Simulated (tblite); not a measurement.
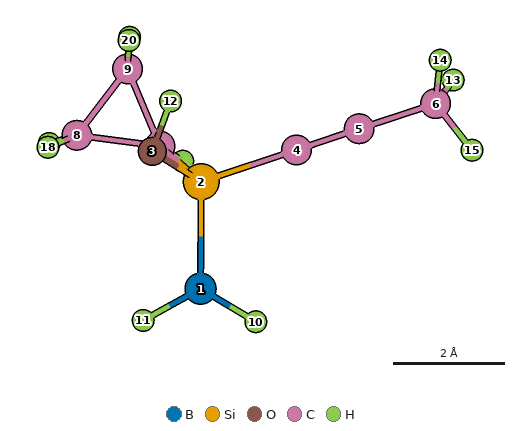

*The input geometry (ball-and-stick view, seen at a tilt; atoms are numbered from 1 in the order of the input).*

Bond lengths as drawn: B–H 1.17 to 1.19 Å, B–Si 1.94 Å, C–C 1.20 to 1.52 Å, C–H 1.10 to 1.12 Å, C–Si 1.82 to 1.88 Å, H–O 0.99 Å and O–Si 1.73 Å.

Geometry relaxation of C6H11BOSi (part 1 of 2)

- system: C6H11BOSi
- method: GFN2-xTB geometry optimisation, gas phase (tblite 0.8.0)

It belongs to a series of runs on one base structure; here: H on Si replaced by cPr.

## Output
```
step      E/eV     max force
  0    -690.81446    2.285
  1    -691.04931    1.253
  2    -691.16735    0.961
  3    -691.18867    1.929
  4    -691.23436    0.390
  5    -691.25671    0.378
  6    -691.27130    0.424
  7    -691.28034    0.210
  8    -691.28577    0.179
  9    -691.29023    0.177
 10    -691.29388    0.165
 11    -691.29675    0.150
 12    -691.29947    0.134
 13    -691.30237    0.132
 14    -691.30490    0.144
 15    -691.30680    0.113
 16    -691.30850    0.110
 17    -691.31080    0.122
 18    -691.31377    0.151
 19    -691.31623    0.125
 20    -691.31752    0.080
 21    -691.31830    0.064
 22    -691.31910    0.071
 23    -691.32001    0.081
 24    -691.32082    0.078
 25    -691.32132    0.051
 26    -691.32163    0.044
 27    -691.32191    0.041
 28    -691.32229    0.060
 29    -691.32281    0.081
 30    -691.32339    0.075
 31    -691.32385    0.046
 32    -691.32425    0.047
 33    -691.32464    0.050
 34    -691.32506    0.066
 35    -691.32541    0.052
 36    -691.32565    0.031
 37    -691.32583    0.031
 38    -691.32609    0.049
 39    -691.32651    0.081
 40    -691.32710    0.092
 41    -691.32768    0.069
 42    -691.32809    0.037
 43    -691.32839    0.050
 44    -691.32870    0.053
 45    -691.32907    0.049
 46    -691.32942    0.039
 47    -691.32973    0.050
 48    -691.33011    0.056
 49    -691.33063    0.063
 50    -691.33120    0.057
 51    -691.33163    0.053
 52    -691.33191    0.044
 53    -691.33209    0.038
 54    -691.33223    0.024
 55    -691.33232    0.030
 56    -691.33242    0.032
 57    -691.33258    0.050
 58    -691.33286    0.071
 59    -691.33328    0.072
 60    -691.33373    0.043
 61    -691.33408    0.038
 62    -691.33440    0.046
 63    -691.33473    0.067
 64    -691.33511    0.058
 65    -691.33540    0.039
 66    -691.33561    0.035
 67    -691.33582    0.040
 68    -691.33609    0.051
 69    -691.33630    0.035
 70    -691.33644    0.026
 71    -691.33653    0.024
 72    -691.33664    0.028
 73    -691.33680    0.033
 74    -691.33696    0.036
 75    -691.33710    0.031
 76    -691.33724    0.031
 77    -691.33743    0.035
 78    -691.33773    0.044
 79    -691.33818    0.046
 80    -691.33864    0.046
 81    -691.33883    0.030
 82    -691.33886    0.068
 83    -691.33905    0.028
 84    -691.33911    0.025
 85    -691.33925    0.016
 86    -691.33932    0.020
 87    -691.33938    0.019
 88    -691.33942    0.011
 89    -691.33944    0.009
```

## Trajectory as extended XYZ (Å, eV, eV/Å), 24 of the 90 frames kept, from step=0 to step=89
```
20
Properties=species:S:1:pos:R:3:forces:R:3 step=0 energy=-690.81446
B    -0.0274   -1.9110   -1.5091   -0.5470  -0.5620  -0.1210
Si   -0.1756   -0.5930   -0.0962   -0.5230  -1.7720   0.3950
O    -0.5653   -1.4047    1.3818    0.9270   2.0480  -0.4090
C     1.4261    0.2545    0.0851    0.4360   0.5250   0.3720
C     2.4852    0.8067    0.2205    0.7650   0.4600   0.0580
C     3.7673    1.4895    0.3551    0.0100   0.0110   0.2100
C    -1.4861    0.6674   -0.5560   -0.7000   0.4950   0.6230
C    -2.8955    0.3163   -0.1198    0.0110   0.2940   0.0870
C    -2.1275    1.3931    0.6137   -0.4650   0.0530  -0.3370
H     0.9779   -2.0471   -2.0863   -0.1040  -0.0720  -0.0820
H    -0.9789   -2.5644   -1.7974    0.5120   0.1690  -0.0580
H    -0.2724   -0.7977    2.1006   -0.5380  -1.0440  -0.5210
H     3.6883    2.5204   -0.0399    0.0630  -0.5260   0.1780
H     4.0510    1.5373    1.4290   -0.1460  -0.0150  -0.6450
H     4.5489    0.9394   -0.1966   -0.3200   0.2680   0.2200
H    -1.4196    1.2544   -1.4787    0.1140  -0.3340   0.3690
H    -3.6960    0.7059   -0.7899    0.4730  -0.8740   0.7750
H    -3.0282   -0.6307    0.4597   -0.2080   0.9660  -0.9700
H    -2.4764    2.4290    0.3832    0.5300  -0.9130   0.8230
H    -1.8010    1.1028    1.6381   -0.2890   0.8240  -0.9670
20
Properties=species:S:1:pos:R:3:forces:R:3 step=4 energy=-691.23436
B    -0.0391   -1.9463   -1.5142   -0.1050  -0.2330  -0.0560
Si   -0.1699   -0.6383   -0.1113    0.1270   0.1680   0.0720
O    -0.5304   -1.3260    1.3449    0.0020  -0.0820  -0.2900
C     1.4294    0.2797    0.1098    0.2080   0.2540   0.0930
C     2.5019    0.8203    0.2212   -0.2350  -0.0890  -0.0260
C     3.7727    1.4918    0.3591   -0.0530  -0.0220   0.0560
C    -1.4874    0.6674   -0.5258    0.0350   0.0060  -0.0700
C    -2.8924    0.3373   -0.1154   -0.1790  -0.2120  -0.2150
C    -2.1518    1.3898    0.6034    0.1730   0.3410   0.0770
H     0.9621   -2.0538   -2.0930    0.0430  -0.1200  -0.1760
H    -0.9664   -2.5756   -1.8176   -0.0260  -0.2050  -0.1940
H    -0.2939   -0.8315    2.1180   -0.0240   0.0830   0.3620
H     3.6943    2.5011   -0.0330    0.0360   0.1370  -0.0490
H     4.0498    1.5386    1.4093    0.0640   0.0210   0.0870
H     4.5390    0.9520   -0.1881    0.1180  -0.0520  -0.0690
H    -1.4092    1.2295   -1.4505    0.1300  -0.0700   0.0470
H    -3.6948    0.6507   -0.7568   -0.2280  -0.0890  -0.1430
H    -3.0516   -0.5883    0.4032   -0.1590  -0.2290   0.0250
H    -2.4521    2.4074    0.4397    0.0020   0.2730   0.1220
H    -1.8153    1.1625    1.5939    0.0710   0.1200   0.3460
20
Properties=species:S:1:pos:R:3:forces:R:3 step=8 energy=-691.28577
B    -0.0465   -1.9790   -1.5213    0.0050   0.0180  -0.0270
Si   -0.1538   -0.6314   -0.1210   -0.0570  -0.0230  -0.0220
O    -0.5137   -1.3081    1.3346    0.0130  -0.1550   0.0880
C     1.4268    0.3079    0.1249    0.0210   0.0820  -0.0390
C     2.5073    0.8295    0.2224   -0.0140   0.0320   0.0170
C     3.7791    1.4958    0.3618    0.0710   0.0480   0.0000
C    -1.4897    0.6671   -0.5171   -0.0040   0.0160  -0.0070
C    -2.9002    0.3351   -0.1234   -0.0590   0.0850   0.1330
C    -2.1488    1.4063    0.6081   -0.1400  -0.0380   0.0520
H     0.9551   -2.0759   -2.1177   -0.0870  -0.1120  -0.0510
H    -0.9687   -2.6124   -1.8520    0.0530  -0.0850  -0.0420
H    -0.3132   -0.8461    2.1449   -0.0640   0.0020  -0.0110
H     3.7024    2.5080   -0.0344    0.0590   0.0260   0.0130
H     4.0583    1.5419    1.4140    0.0480   0.0230  -0.0010
H     4.5461    0.9526   -0.1901    0.0200   0.0160   0.0140
H    -1.3870    1.2180   -1.4435    0.0310   0.0340  -0.0200
H    -3.7214    0.6241   -0.7675    0.1020   0.0280   0.0030
H    -3.0777   -0.6014    0.3890    0.0310   0.0700   0.0060
H    -2.4446    2.4383    0.4690    0.0260  -0.0680  -0.0530
H    -1.8148    1.1980    1.6163   -0.0550   0.0020  -0.0540
20
Properties=species:S:1:pos:R:3:forces:R:3 step=12 energy=-691.29947
B    -0.0520   -1.9872   -1.5287   -0.0200  -0.0050   0.0110
Si   -0.1572   -0.6341   -0.1187    0.0500  -0.0270   0.0180
O    -0.5023   -1.3317    1.3403    0.0730   0.0210  -0.0780
C     1.4242    0.3293    0.1197   -0.0450  -0.0270  -0.0300
C     2.5095    0.8421    0.2264    0.0000   0.0410   0.0000
C     3.7895    1.5042    0.3635   -0.0440  -0.0090   0.0050
C    -1.4954    0.6703   -0.5103    0.0440  -0.0390   0.0580
C    -2.9099    0.3445   -0.1115    0.0530  -0.0540  -0.1110
C    -2.1634    1.4090    0.6157    0.1020   0.0440  -0.0300
H     0.9387   -2.1063   -2.1374   -0.0020  -0.0180  -0.0050
H    -0.9585   -2.6409   -1.8692   -0.0050  -0.0100   0.0460
H    -0.3343   -0.8509    2.1487   -0.0700  -0.0410  -0.0630
H     3.7188    2.5174   -0.0324    0.0500   0.0010   0.0170
H     4.0723    1.5485    1.4155    0.0250   0.0200  -0.0210
H     4.5537    0.9560   -0.1884   -0.0110   0.0210   0.0140
H    -1.3768    1.2206   -1.4402   -0.0540  -0.0210   0.1170
H    -3.7147    0.6262   -0.7735   -0.0360   0.0600  -0.0050
H    -3.0808   -0.5957    0.3916   -0.0180   0.0210   0.0500
H    -2.4413    2.4407    0.4649   -0.0470   0.0380  -0.0310
H    -1.8255    1.2062    1.6208   -0.0440  -0.0170   0.0370
20
Properties=species:S:1:pos:R:3:forces:R:3 step=15 energy=-691.30680
B    -0.0568   -1.9927   -1.5322    0.0200  -0.0510  -0.0080
Si   -0.1503   -0.6385   -0.1201    0.0180  -0.0460  -0.0420
O    -0.4850   -1.3480    1.3323    0.0550   0.0030  -0.0290
C     1.4205    0.3403    0.1114    0.0360  -0.0120  -0.0060
C     2.5048    0.8540    0.2284    0.0760   0.0590  -0.0050
C     3.7900    1.5086    0.3652    0.0290   0.0320   0.0060
C    -1.4896    0.6648   -0.4972   -0.0100   0.0160  -0.0100
C    -2.9075    0.3465   -0.1160   -0.0010   0.0070   0.0350
C    -2.1623    1.4137    0.6157    0.0010  -0.0100   0.0220
H     0.9263   -2.1279   -2.1490    0.0480   0.0340   0.0120
H    -0.9530   -2.6597   -1.8709   -0.0760   0.0130   0.0830
H    -0.3586   -0.8588    2.1432   -0.0600  -0.0420  -0.0560
H     3.7372    2.5243   -0.0285   -0.0170  -0.0080   0.0020
H     4.0850    1.5558    1.4140   -0.0400  -0.0130  -0.0010
H     4.5567    0.9612   -0.1853   -0.0610  -0.0180  -0.0030
H    -1.3788    1.2195   -1.4202    0.0360   0.0260  -0.0470
H    -3.7125    0.6367   -0.7759    0.0170   0.0050  -0.0140
H    -3.0849   -0.5849    0.3997   -0.0490  -0.0120   0.0240
H    -2.4454    2.4441    0.4571    0.0130   0.0050  -0.0150
H    -1.8408    1.2094    1.6255   -0.0340   0.0130   0.0540
20
Properties=species:S:1:pos:R:3:forces:R:3 step=19 energy=-691.31623
B    -0.0570   -2.0159   -1.5385    0.0130   0.0310   0.0280
Si   -0.1317   -0.6482   -0.1365   -0.0060   0.1250  -0.0050
O    -0.4447   -1.3761    1.3077    0.0020  -0.0680  -0.0050
C     1.4315    0.3516    0.0975    0.0420  -0.0180  -0.0190
C     2.5076    0.8815    0.2275   -0.1060  -0.0620  -0.0220
C     3.7966    1.5233    0.3691   -0.0150  -0.0020  -0.0090
C    -1.4823    0.6606   -0.4832   -0.0110   0.0020  -0.0040
C    -2.9064    0.3512   -0.1122   -0.0200   0.0250   0.0350
C    -2.1613    1.4180    0.6227   -0.0490  -0.0210   0.0080
H     0.9239   -2.1470   -2.1614   -0.0150  -0.0200  -0.0090
H    -0.9689   -2.6806   -1.8451    0.0160   0.0170   0.0530
H    -0.4111   -0.8795    2.1219   -0.0300  -0.0020  -0.0210
H     3.7573    2.5369   -0.0244   -0.0090   0.0680  -0.0180
H     4.0908    1.5621    1.4163   -0.0130  -0.0010   0.0530
H     4.5461    0.9602   -0.1845    0.0450  -0.0230  -0.0270
H    -1.3705    1.2235   -1.4040    0.0320  -0.0250   0.0040
H    -3.7021    0.6510   -0.7814    0.0390  -0.0420   0.0130
H    -3.1059   -0.5713    0.4156    0.0020   0.0210  -0.0530
H    -2.4446    2.4471    0.4440    0.0670  -0.0390   0.0440
H    -1.8726    1.2196    1.6458    0.0190   0.0350  -0.0440
20
Properties=species:S:1:pos:R:3:forces:R:3 step=23 energy=-691.32001
B    -0.0546   -2.0142   -1.5344   -0.0030   0.0230  -0.0040
Si   -0.1304   -0.6393   -0.1398   -0.0020  -0.0770   0.0060
O    -0.4324   -1.3909    1.2966   -0.0070   0.0300   0.0150
C     1.4356    0.3479    0.0893   -0.0200   0.0100  -0.0050
C     2.5057    0.8856    0.2242    0.0750   0.0300  -0.0100
C     3.7963    1.5275    0.3684    0.0030   0.0020  -0.0030
C    -1.4830    0.6608   -0.4790   -0.0010   0.0080   0.0110
C    -2.9078    0.3539   -0.1090    0.0050  -0.0080  -0.0230
C    -2.1643    1.4172    0.6258    0.0270   0.0210   0.0040
H     0.9209   -2.1543   -2.1645   -0.0240  -0.0120   0.0080
H    -0.9705   -2.6808   -1.8244    0.0230   0.0070   0.0400
H    -0.4319   -0.8880    2.1089   -0.0280  -0.0450  -0.0360
H     3.7601    2.5453   -0.0240   -0.0050  -0.0500   0.0200
H     4.0865    1.5629    1.4200   -0.0250   0.0000  -0.0490
H     4.5462    0.9596   -0.1858   -0.0150   0.0480   0.0300
H    -1.3636    1.2211   -1.3998   -0.0050   0.0060  -0.0030
H    -3.6965    0.6496   -0.7840   -0.0380   0.0070  -0.0320
H    -3.1115   -0.5684    0.4132    0.0070  -0.0360  -0.0010
H    -2.4343    2.4467    0.4469   -0.0030   0.0560   0.0090
H    -1.8757    1.2260    1.6481    0.0370  -0.0200   0.0240
20
Properties=species:S:1:pos:R:3:forces:R:3 step=27 energy=-691.32191
B    -0.0541   -2.0139   -1.5338   -0.0010  -0.0180  -0.0030
Si   -0.1254   -0.6415   -0.1429    0.0030   0.0310   0.0030
O    -0.4213   -1.4040    1.2865   -0.0230  -0.0040   0.0110
C     1.4388    0.3519    0.0816   -0.0050   0.0130   0.0070
C     2.5078    0.8924    0.2187   -0.0240  -0.0260  -0.0200
C     3.7968    1.5323    0.3678    0.0000   0.0010  -0.0020
C    -1.4813    0.6607   -0.4726    0.0100   0.0020  -0.0150
C    -2.9086    0.3568   -0.1092    0.0060   0.0110   0.0040
C    -2.1637    1.4207    0.6293    0.0050  -0.0040  -0.0030
H     0.9139   -2.1661   -2.1693    0.0150   0.0030  -0.0140
H    -0.9697   -2.6861   -1.8025   -0.0230  -0.0220   0.0130
H    -0.4586   -0.9022    2.0971   -0.0200  -0.0180   0.0200
H     3.7647    2.5489   -0.0211   -0.0150   0.0270  -0.0120
H     4.0824    1.5652    1.4184   -0.0040   0.0010   0.0270
H     4.5471    0.9662   -0.1832    0.0360   0.0040  -0.0100
H    -1.3586    1.2206   -1.3935   -0.0070   0.0110  -0.0010
H    -3.6959    0.6509   -0.7899    0.0200   0.0070   0.0200
H    -3.1161   -0.5677    0.4114    0.0180   0.0210  -0.0130
H    -2.4271    2.4540    0.4502    0.0010  -0.0230   0.0110
H    -1.8761    1.2292    1.6536    0.0090  -0.0180  -0.0230
20
Properties=species:S:1:pos:R:3:forces:R:3 step=31 energy=-691.32385
B    -0.0540   -2.0159   -1.5337   -0.0030  -0.0180   0.0420
Si   -0.1230   -0.6406   -0.1426   -0.0420   0.0110  -0.0120
O    -0.4278   -1.4118    1.2820   -0.0060   0.0300  -0.0170
C     1.4365    0.3584    0.0793    0.0040  -0.0190   0.0090
C     2.5116    0.8888    0.2056    0.0260   0.0090   0.0180
C     3.7970    1.5353    0.3655    0.0030   0.0110  -0.0070
C    -1.4780    0.6639   -0.4748    0.0020   0.0140  -0.0150
C    -2.9053    0.3623   -0.1099    0.0220  -0.0280  -0.0250
C    -2.1582    1.4217    0.6303    0.0280  -0.0170  -0.0020
H     0.9117   -2.1714   -2.1745   -0.0350   0.0050  -0.0030
H    -0.9740   -2.6941   -1.7761    0.0190  -0.0150  -0.0170
H    -0.4850   -0.9202    2.0982   -0.0120  -0.0140  -0.0100
H     3.7579    2.5538   -0.0213   -0.0020  -0.0030   0.0100
H     4.0720    1.5665    1.4207   -0.0110   0.0060  -0.0260
H     4.5597    0.9792   -0.1811   -0.0110   0.0130   0.0110
H    -1.3587    1.2262   -1.3942    0.0160   0.0090  -0.0130
H    -3.6925    0.6550   -0.7897    0.0020   0.0320   0.0050
H    -3.1093   -0.5652    0.4040   -0.0050  -0.0110   0.0260
H    -2.4214    2.4561    0.4593    0.0050  -0.0160   0.0070
H    -1.8643    1.2202    1.6499   -0.0010   0.0020   0.0190
20
Properties=species:S:1:pos:R:3:forces:R:3 step=35 energy=-691.32541
B    -0.0555   -2.0235   -1.5250   -0.0160   0.0000  -0.0090
Si   -0.1247   -0.6370   -0.1460    0.0500  -0.0140   0.0020
O    -0.4338   -1.4134    1.2734   -0.0180   0.0050   0.0130
C     1.4377    0.3600    0.0792    0.0170  -0.0230  -0.0010
C     2.5154    0.8873    0.1992   -0.0270  -0.0020   0.0050
C     3.7970    1.5404    0.3627   -0.0150   0.0010   0.0070
C    -1.4737    0.6686   -0.4800    0.0050  -0.0090  -0.0030
C    -2.8988    0.3626   -0.1136   -0.0110   0.0240   0.0250
C    -2.1496    1.4187    0.6314   -0.0120   0.0010   0.0090
H     0.9010   -2.1752   -2.1798   -0.0160   0.0060   0.0100
H    -0.9736   -2.7067   -1.7592    0.0100  -0.0250  -0.0020
H    -0.5108   -0.9372    2.0970   -0.0020   0.0080  -0.0280
H     3.7533    2.5596   -0.0199   -0.0040   0.0120  -0.0060
H     4.0631    1.5699    1.4189    0.0140   0.0150   0.0170
H     4.5679    0.9916   -0.1781   -0.0090  -0.0030  -0.0120
H    -1.3543    1.2337   -1.3975    0.0090   0.0110  -0.0050
H    -3.6880    0.6658   -0.7872    0.0030  -0.0010   0.0100
H    -3.1055   -0.5638    0.4031    0.0070   0.0020  -0.0260
H    -2.4155    2.4531    0.4674    0.0040   0.0010   0.0000
H    -1.8568    1.2139    1.6512    0.0130  -0.0080  -0.0050
20
Properties=species:S:1:pos:R:3:forces:R:3 step=39 energy=-691.32651
B    -0.0613   -2.0310   -1.5213   -0.0010  -0.0110  -0.0200
Si   -0.1180   -0.6390   -0.1495   -0.0800  -0.0030  -0.0110
O    -0.4380   -1.4200    1.2643   -0.0050  -0.0210  -0.0150
C     1.4432    0.3550    0.0762    0.0030  -0.0170   0.0030
C     2.5160    0.8914    0.1963    0.0300   0.0160   0.0200
C     3.7952    1.5480    0.3631    0.0150   0.0170   0.0050
C    -1.4687    0.6704   -0.4812    0.0030   0.0150   0.0180
C    -2.8954    0.3684   -0.1122    0.0200  -0.0200  -0.0350
C    -2.1433    1.4181    0.6351    0.0320   0.0050  -0.0060
H     0.8875   -2.1811   -2.1849    0.0250   0.0060  -0.0180
H    -0.9717   -2.7278   -1.7420   -0.0190  -0.0190   0.0110
H    -0.5400   -0.9489    2.0868   -0.0010   0.0400   0.0190
H     3.7512    2.5680   -0.0193   -0.0110  -0.0090   0.0030
H     4.0604    1.5782    1.4206    0.0020   0.0080  -0.0160
H     4.5692    1.0019   -0.1778   -0.0270   0.0050   0.0070
H    -1.3472    1.2413   -1.3963   -0.0020  -0.0160   0.0290
H    -3.6836    0.6758   -0.7841   -0.0120   0.0070  -0.0030
H    -3.1029   -0.5616    0.3963    0.0020  -0.0100  -0.0040
H    -2.4082    2.4530    0.4734    0.0110   0.0090   0.0110
H    -1.8495    1.2084    1.6534    0.0150   0.0010   0.0020
20
Properties=species:S:1:pos:R:3:forces:R:3 step=43 energy=-691.32839
B    -0.0723   -2.0422   -1.5201    0.0160  -0.0090  -0.0170
Si   -0.1234   -0.6431   -0.1544    0.0270  -0.0230  -0.0070
O    -0.4616   -1.4214    1.2569    0.0030   0.0210   0.0340
C     1.4534    0.3337    0.0788   -0.0300   0.0030   0.0020
C     2.5160    0.8911    0.2002   -0.0380  -0.0270   0.0180
C     3.7905    1.5589    0.3650   -0.0320  -0.0120  -0.0090
C    -1.4606    0.6768   -0.4862    0.0080  -0.0010  -0.0060
C    -2.8856    0.3731   -0.1162   -0.0030   0.0040   0.0060
C    -2.1270    1.4153    0.6383   -0.0230  -0.0120   0.0090
H     0.8745   -2.1766   -2.1908    0.0030  -0.0080  -0.0260
H    -0.9705   -2.7614   -1.7229    0.0050   0.0080   0.0170
H    -0.5654   -0.9466    2.0785    0.0060   0.0060  -0.0260
H     3.7365    2.5768   -0.0204   -0.0100   0.0060   0.0030
H     4.0574    1.5931    1.4215    0.0070   0.0070  -0.0130
H     4.5639    1.0163   -0.1788    0.0070   0.0040   0.0070
H    -1.3381    1.2516   -1.3965    0.0100   0.0150  -0.0160
H    -3.6812    0.6910   -0.7752    0.0200   0.0060  -0.0140
H    -3.0916   -0.5646    0.3794    0.0030   0.0070   0.0140
H    -2.3953    2.4514    0.4880    0.0230  -0.0040   0.0160
H    -1.8248    1.1951    1.6520   -0.0010   0.0120   0.0070
20
Properties=species:S:1:pos:R:3:forces:R:3 step=46 energy=-691.32942
B    -0.0735   -2.0494   -1.5237    0.0100   0.0030   0.0140
Si   -0.1248   -0.6496   -0.1585    0.0190   0.0080   0.0170
O    -0.4688   -1.4220    1.2557    0.0060   0.0120  -0.0040
C     1.4518    0.3258    0.0798   -0.0090   0.0110   0.0060
C     2.5116    0.8879    0.2059   -0.0110  -0.0070  -0.0090
C     3.7838    1.5624    0.3644   -0.0070  -0.0070   0.0100
C    -1.4557    0.6798   -0.4876   -0.0070  -0.0300  -0.0100
C    -2.8812    0.3747   -0.1186   -0.0020   0.0230   0.0240
C    -2.1224    1.4126    0.6413    0.0330   0.0090  -0.0020
H     0.8704   -2.1775   -2.2002   -0.0150  -0.0140  -0.0280
H    -0.9700   -2.7753   -1.7104    0.0200   0.0030  -0.0030
H    -0.5772   -0.9419    2.0731    0.0050   0.0120  -0.0120
H     3.7287    2.5808   -0.0198   -0.0360  -0.0060  -0.0140
H     4.0575    1.6009    1.4184   -0.0100  -0.0010   0.0270
H     4.5613    1.0236   -0.1772   -0.0110  -0.0090  -0.0180
H    -1.3323    1.2576   -1.3969    0.0070   0.0020   0.0140
H    -3.6768    0.6989   -0.7751    0.0220  -0.0110  -0.0060
H    -3.0872   -0.5642    0.3755   -0.0030   0.0180  -0.0080
H    -2.3849    2.4508    0.4972    0.0010   0.0010  -0.0030
H    -1.8155    1.1922    1.6536   -0.0140  -0.0170   0.0060
```

Timing: the GFN2-xTB geometry optimisation behind this (20 atoms in its input) needed 0.61 s (wall time) on one thread of Arm Neoverse V2, with a peak memory of 0.18 GiB. The host was shared, so the time is rough.
